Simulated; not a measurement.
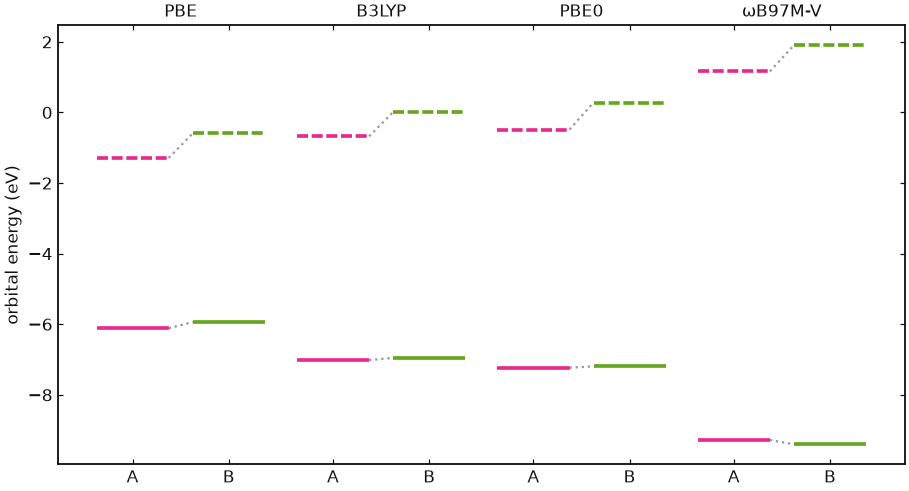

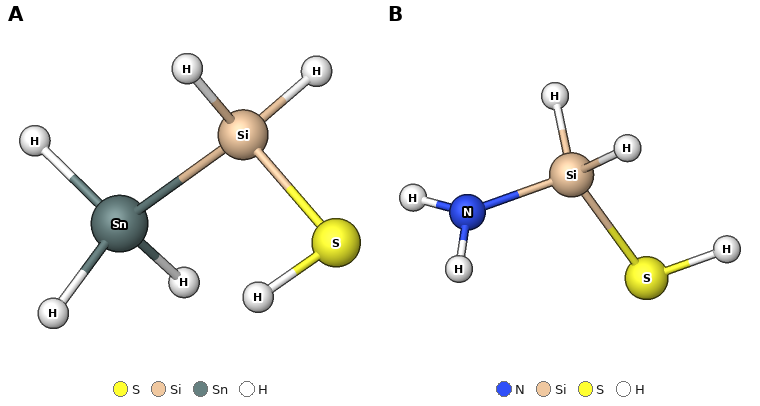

One change: A, SnSiH₆S (SMILES S[SiH2][SnH3]), becomes B, SiNH₅S (SMILES N[SiH2]S). SnH₃ on Si is replaced by NH₂. HOMO (solid) and LUMO (dashed) computed in def2-TZVPP at PBE0-D4/def2-TZVP geometries, both minima by their frequencies, gas phase. Empty levels above zero depend strongly on the basis.

What does the change do to HOMO and LUMO?

PBE: the HOMO rises by 0.18 eV, the LUMO rises by 0.69 eV, and the separation goes from 4.83 to 5.34 eV. B3LYP: the HOMO rises by 0.07 eV, the LUMO rises by 0.69 eV, and the separation goes from 6.34 to 6.96 eV. PBE0: the HOMO rises by 0.04 eV, the LUMO rises by 0.76 eV, and the separation goes from 6.75 to 7.47 eV. ωB97M-V: the HOMO falls by 0.12 eV, the LUMO rises by 0.74 eV, and the separation goes from 10.44 to 11.31 eV.

Do the functionals agree on the effect?

Not on every direction; the HOMO shift lies between −0.12 and 0.18 eV and the LUMO shift between 0.69 and 0.76 eV, while the separations themselves differ by up to 6.0 eV between functionals.

Known limits of this run: core potentials past krypton; spin-orbit coupling is left out, and with Sn it can shift these values.
